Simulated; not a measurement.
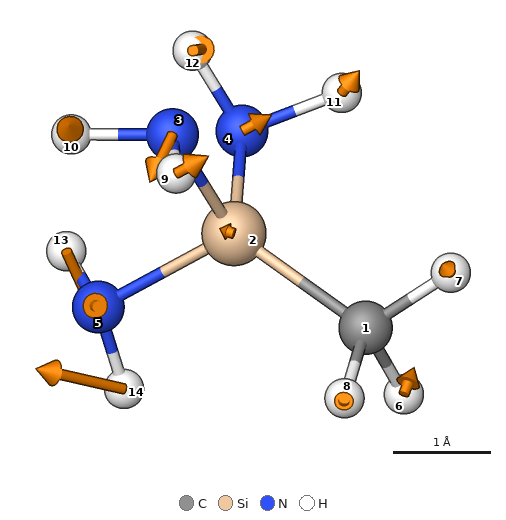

This is a relaxation of CH9N3Si (coarse preliminary run). The starting structure is drawn; orange arrows show the displacements, at their true length. The two geometries are superimposed by the best rigid fit.

The picture is a ball-and-stick view, seen from a free direction.

The start comes from a force field.

These are results of RKS PBE-D4/def2-SVP, not measurements.

Input file:
```yaml
crystal:
  periodic: [false, false, false]
  atoms:
    - {symbol: C, position_ang: [-1.317900, 0.954100, -0.523100]}
    - {symbol: Si, position_ang: [0.005900, -0.021800, 0.002400]}
    - {symbol: N, position_ang: [0.355600, -0.073000, 1.605900]}
    - {symbol: N, position_ang: [0.042600, -1.642300, -0.296300]}
    - {symbol: N, position_ang: [1.530200, 0.290200, -0.608800]}
    - {symbol: H, position_ang: [-1.516600, 0.968800, -1.620100]}
    - {symbol: H, position_ang: [-2.285400, 0.695700, -0.070900]}
    - {symbol: H, position_ang: [-1.184500, 2.072500, -0.290200]}
    - {symbol: H, position_ang: [0.193800, 0.849800, 2.076400]}
    - {symbol: H, position_ang: [1.406900, -0.131500, 1.680300]}
    - {symbol: H, position_ang: [-1.005900, -1.971300, -0.218100]}
    - {symbol: H, position_ang: [0.424000, -2.077400, 0.536800]}
    - {symbol: H, position_ang: [1.921600, -0.587100, -0.715500]}
    - {symbol: H, position_ang: [1.416800, 0.644200, -1.530100]}
basis:
  gaussian: {orbitals: def2-SVP}
hamiltonian: {xc: pbe, dispersion: d4}
relax: {f_tol: 0.03, max_steps: 200}
```

### What did the optimiser do to the structure, and how much energy did it gain?

The largest moves after the best rigid fit, 1.12 Å, are those of H13 and H14. By element the largest moves are H 1.12 Å, N 0.66 Å, Si 0.17 Å, C 0.05 Å. Near-neighbour distances that change, for instance: C1–Si2 1.727 → 1.890 Å, Si2–N3 1.642 → 1.752 Å, Si2–N4 1.648 → 1.753 Å, N4–H11 1.102 → 1.023 Å. Bond angles that change, for instance: N3–Si2–N4 98.1° → 122.4°, C1–Si2–N4 121.2° → 105.1°, Si2–N5–H13 103.9° → 118.6°. Over 16 accepted moves (17 points after the start) the energy falls by 239.0 kJ/mol. Largest force component: 5.6 eV/Å at the start, 0.015 eV/Å at the end. The line search rejected the trial step at point 10 of the run, counted from 0.

Timing: a run of the calculation behind this (14 atoms in its input) took 25 s on 4 threads of Intel Xeon at 2.8 GHz. Command: `dft run in.yaml --threads 4 --pin off --events-out ev --progress --plain --max-ram 10444MiB`. The host was shared, and the program was a development build.
